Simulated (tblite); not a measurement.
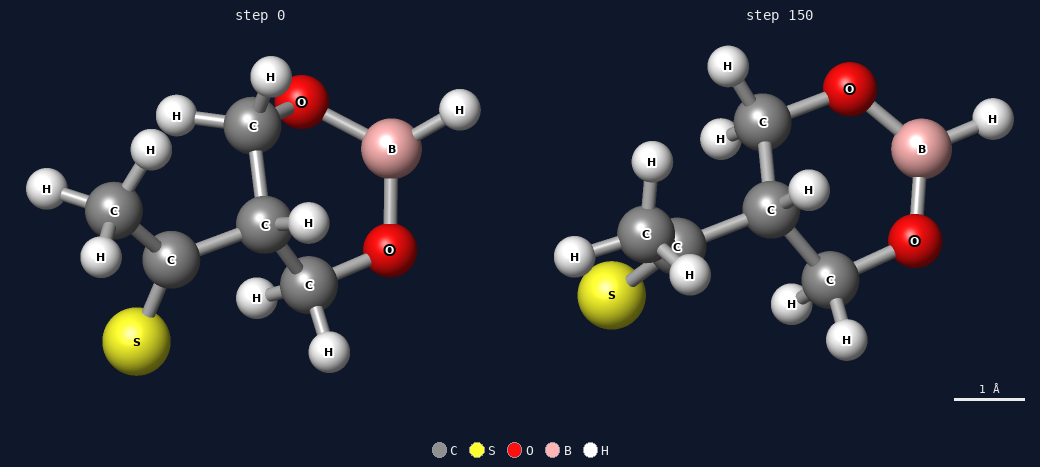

The structure of C5H9BO2S before (left) and after (right) a relaxation, at one scale.

A ball-and-stick model, seen at a tilt.

Computed with GFN2-xTB geometry optimisation, gas phase (tblite 0.8.0). 

Summarise the run.

Answer. After 150 geometry steps the energy has fallen by 289.0 kJ/mol. An H atom moves most after the best rigid fit: 1.94 Å. By element the largest moves are H 1.94 Å, S 1.07 Å, O 0.55 Å, C 0.51 Å, B 0.19 Å. Among the contacts that change: C–S 2.738 → 3.161 Å, C–S 1.422 → 1.625 Å, B–O 1.463 → 1.350 Å, C–C 1.491 → 1.539 Å. Bond angles that change, for instance: B–O–C 108.2° → 119.9°, C–O–B 111.5° → 120.2°, C–C–C 114.0° → 106.9°. Among other motions, torsion angles change about B–O by about 75°, C–C by about 65°, C–O by about 65°. The run took 2 s on 1 thread of Intel(R) Xeon(R) Processor @ 2.70GHz, on a shared host.
